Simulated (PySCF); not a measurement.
**C2H9NSSi: density, localisation and related maps**

The calculation's input:

```
{"job": {"kind": "uv", "xc": "B3LYP", "basis": "def2-SVPD", "nstates": 8, "ntriplets": 3}, "charge": 0, "multiplicity": 1}
C     -1.449219    -0.963724     0.369780
N     -0.337355    -0.052509     0.455289
C     -0.754837     1.321910     0.597457
Si     1.204734    -0.550846    -0.077871
S      2.560198     1.011265     0.506804
H     -2.079699    -0.864297     1.257476
H     -2.067115    -0.762062    -0.512717
H     -1.084981    -1.985309     0.309022
H     -1.355404     1.648836    -0.258870
H     -1.360368     1.430889     1.501571
H      0.115057     1.967210     0.682846
H      1.384230    -0.731906    -1.524714
H      1.567903    -1.768791     0.641449
H      3.656177     0.298860     0.310337
```

Command:

```sh
OMP_NUM_THREADS=1 python probes_run.py task.json out
```

Geometry: GFN2-xTB.

Theory: PySCF, B3LYP/def2-SVPD, SCF density, gas phase.

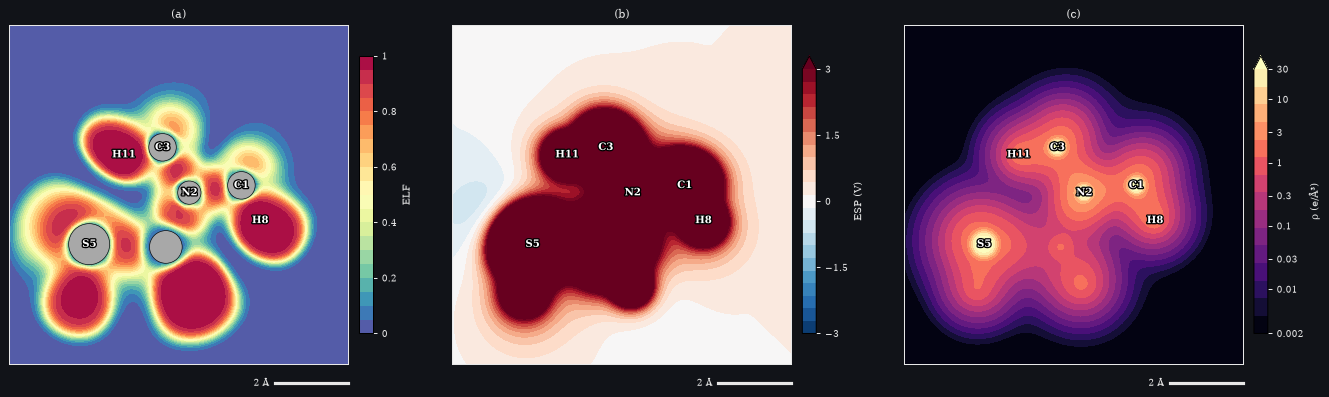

Figure 1. (a) electron localisation function; (b) molecular electrostatic potential; (c) total electron density on the plane of atoms N2, C1 and H8. Grey discs cover the atomic cores in the ELF map.

### What does the map show?

The section cuts through C, N, S and H sites. C–N (1.44 Å): ρ at the midpoint is about 2 e/Å³; the ELF peaks at about 0.95 between the atoms, as expected for a covalent bond. C–H (1.09 Å): the density is about 2 e/Å³ at the midpoint; the ELF climbs to about 1 towards the hydrogen, as it does in any bond to H (a covalent bond by its length). The ELF also peaks beside S5, away from the bonds: lone-pair regions. In this plane, outside the dense part of the molecule, the potential is most negative (−0.5 V) near S5.

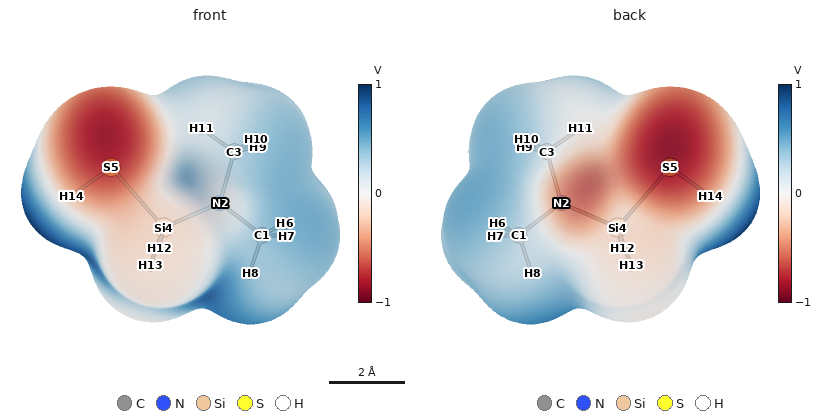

Figure 2. The molecular electrostatic potential painted on the density surface at 0.001 e/bohr³, seen from the front and from behind; the colour scale runs from red (negative) to blue (positive).

### Where is the surface potential most negative and most positive?

The most negative region (about −0.9 V) lies over S5, the most positive (about +0.9 V) over H14.

The TDDFT B3LYP/def2-SVPD run behind this (14 atoms in its input) took 60 s of wall time on one thread of Intel Xeon at 2.5 GHz, with a peak memory of 0.72 GiB. The host was shared with other jobs.
